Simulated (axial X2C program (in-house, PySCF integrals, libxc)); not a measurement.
# Relativistic diatomic calculation, with input and output: OsGa

OsGa, single determinant with M_S = 3/2 and |Λ| = 0. Level asked for: HF, spin-free X2C-1e, Os dyall-cv3z, Ga dyall-cv3z (cores contracted) (axial X2C program (in-house, PySCF integrals, libxc)).

## What the run reported

- outcome: not converged in a step after the SCF shown
- largest ⟨S²⟩ along the curve: 4.58
- hardware: 1 thread of Intel Xeon @ 2.80GHz (Skylake/Cascade Lake), 24 GiB of memory available, shared host
- wall time: 2 s
- peak memory: 0.79 GiB

## What went wrong

The SCF whose log is shown converged, but a later step did not. The run therefore gave no full result. Hartree–Fock lacks correlation, so it usually binds too weakly. ⟨S²⟩ reaches 4.58 where a pure state of this multiplicity has 3.75, so the determinant is spin-contaminated.

## Input file
```
{"zs": [76, 31], "q": 0, "bas": ["dyall-cv3z", "dyall-cv3z"], "levels": ["PBE0", "HF", "B3LYP"], "cc": true, "r0": 2.53, "thr": -1.0, "nmax": 90, "npts": 10, "nst": 2, "ntry": 6}
```

The line is the task of a batch: nuclear charges, charge, bases, the levels to run, a first guess of the distance and further settings. This report covers HF without spin-orbit coupling. The log is that of the reference distance 2.426 Å.

The run was one of a batch that the task file lists, launched with:
```bash
python <driver script> task.json out
```

## The program's output
```
spin-free X2C-1e  HF
basis functions 286  fitting functions 1506  grid points 5800
iter        total energy     max residual
   1     -19192.412594278     1.07e+00
   2     -19192.470385278     1.96e-02
   3     -19192.473691500     1.32e-01
   4     -19192.477225673     3.20e-02
   5     -19192.479036613     2.41e-02
   6     -19192.481284139     8.23e-02
   7     -19192.482881686     5.18e-02
   8     -19192.484691942     1.61e-02
   9     -19192.484954467     1.60e-02
  10     -19192.485134911     8.92e-04
  11     -19192.485171028     2.95e-03
  12     -19192.485194814     2.21e-03
  13     -19192.485206115     7.10e-04
  14     -19192.485208353     4.49e-04
  15     -19192.485209569     8.91e-05
  16     -19192.485209668     4.84e-05
  17     -19192.485209692     1.36e-05
  18     -19192.485209696     4.76e-06
  19     -19192.485209697     1.24e-06
converged
one-electron -27407.04314438  Coulomb 8114.81207781  exact exchange -414.16243206  xc functional 0.00000000  nuclear repulsion 513.90828892
correlated 11  virtual 359  natural virtual 90  E(MP2) -0.265985964  MP2 remainder -0.015723292
iter   CCSD correlation   residual
   1     -0.248628297   1.63e-01
   2     -0.258416697   9.01e-02
   3     -0.265208396   5.77e-02
   4     -0.267825575   3.20e-02
   5     -0.269628751   1.55e-02
   6     -0.269862868   5.12e-03
   7     -0.269909782   1.88e-03
   8     -0.269929726   7.21e-04
   9     -0.269919164   3.05e-04
  10     -0.269924973   1.16e-04
  11     -0.269923526   5.74e-05
  12     -0.269924294   2.76e-05
  13     -0.269924172   1.39e-05
  14     -0.269923992   6.11e-06
  15     -0.269923896   2.91e-06
  16     -0.269923814   1.49e-06
  17     -0.269923771   6.74e-07
  18     -0.269923757   3.17e-07
(T) -0.016912045720123694  T1 0.0955  D1 0.2206  max T2 0.115
```

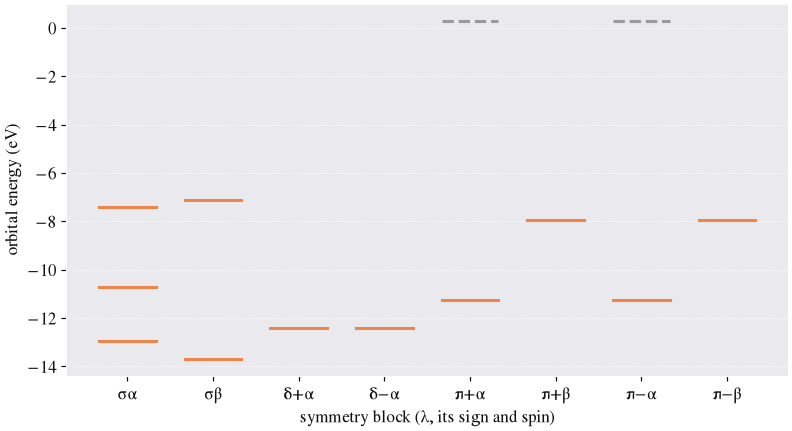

**Figure 1.** Orbital energies near the frontier at 2.43 Å, filled (solid) and empty (dashed); a label such as π−α means λ = −1 and α spin. The highest filled orbital (σβ; 70 % Ga p, 13 % Os s) lies at −7.11 eV, the lowest empty one (π−α; 66 % Os p, 33 % Ga p) at 0.31 eV.
